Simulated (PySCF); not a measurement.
C$_{3}$H$_{13}$NO$_{3}$Si$_{2}$ ((OMe)3Si-NH-SiH3)

Input file:

```
{"job": {"kind": "uv", "xc": "CAM-B3LYP", "basis": "def2-SVPD", "ip": true, "nstates": 10}, "charge": 0, "multiplicity": 1}
Si    -0.204328    -0.420883     0.034329
O     -0.382097    -2.014524    -0.331646
C     -1.430600    -2.543407    -1.100022
O      0.317214     0.529366    -1.213319
C      1.590885     0.469527    -1.792569
O     -1.706765     0.151626     0.386624
C     -2.082627     1.497150     0.477474
N      0.949332    -0.401044     1.307828
Si     1.734243     0.961427     2.048835
H     -1.423044    -3.639373    -0.999759
H     -2.410779    -2.165292    -0.764380
H     -1.313789    -2.296269    -2.169955
H      1.748151     1.371810    -2.402911
H      2.392067     0.422836    -1.033085
H      1.696393    -0.412713    -2.447821
H     -1.738133     1.951600     1.424443
H     -3.181340     1.562026     0.453191
H     -1.678024     2.092076    -0.358925
H      1.067095    -1.306779     1.755245
H      1.354306     2.167565     1.256009
H      1.313424     1.159654     3.471476
H      3.224385     0.818581     2.041929
```

Run with:

```sh
OMP_NUM_THREADS=2 python probes_run.py task.json out
```

Geometry: PBE0-D3(BJ)/def2-SVP.

Method: CAM-B3LYP/def2-SVPD, SCF density, gas phase (PySCF).

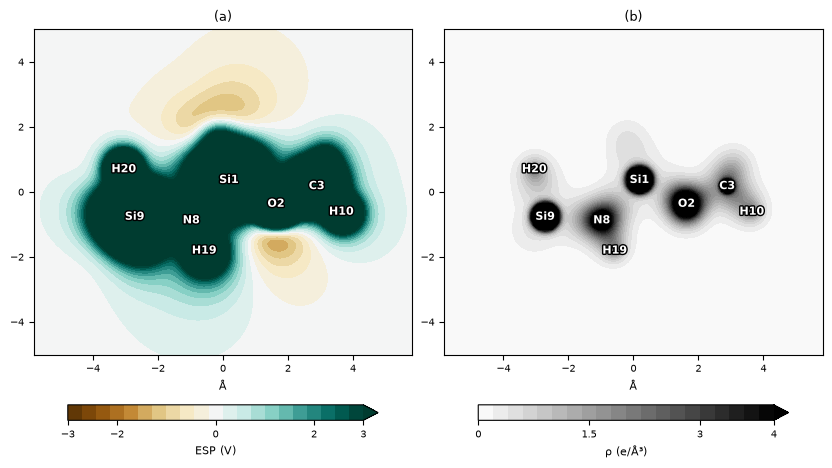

Figure 1. (a) molecular electrostatic potential; (b) electron density on the plane of atoms N8, Si9 and H20.

**What does the map show?**

The section cuts through Si, O, C, N and H sites. C–O (1.40 Å): ρ at the midpoint is about 2.1 e/Å³, with its minimum of 1.7 e/Å³ about 0.5 Å from C. Si–O (1.64 Å): ρ is about 1.1 e/Å³ halfway. Si–N (1.72 Å): ρ is about 1.1 e/Å³ halfway. N–H (1.02 Å): ρ at the midpoint is about 2.7 e/Å³. C–H (1.10 Å): ρ is about 2 e/Å³ halfway. In this plane, outside the dense part of the molecule, the potential is most negative (−1.5 V) near O2.

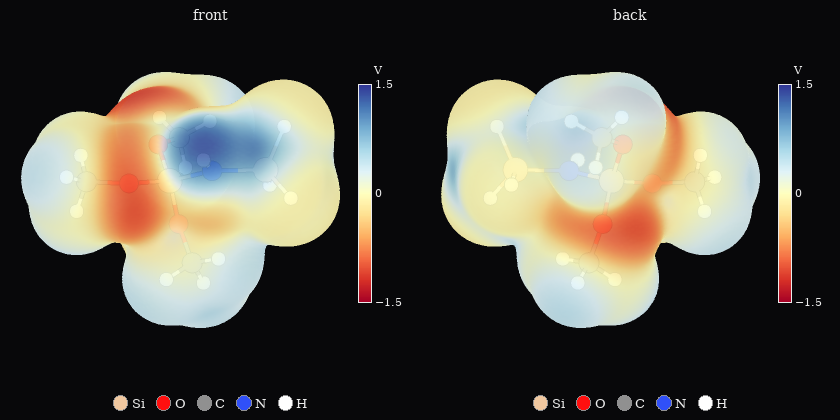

Figure 2. The electrostatic potential painted on the density surface at 0.001 e/bohr³, seen from the front and from behind; red is negative and blue positive.

**Which sites attract a positive test charge, and which a negative one?**

A positive charge is drawn to the negative regions and a negative charge to the positive ones. The most negative region (about −1.0 V) lies over O2, O4 and O6, the most positive (about +1.3 V) over H19.

**How polar is the molecule by this calculation?**

Its dipole moment is 0.48 D.

Cost: the TDDFT CAM-B3LYP/def2-SVPD run behind this (22 atoms in its input) took 4.6 min of wall time on 2 threads of Intel Xeon 6975P-C, with a peak memory of 2.7 GiB. The host was shared, so the time is rough.
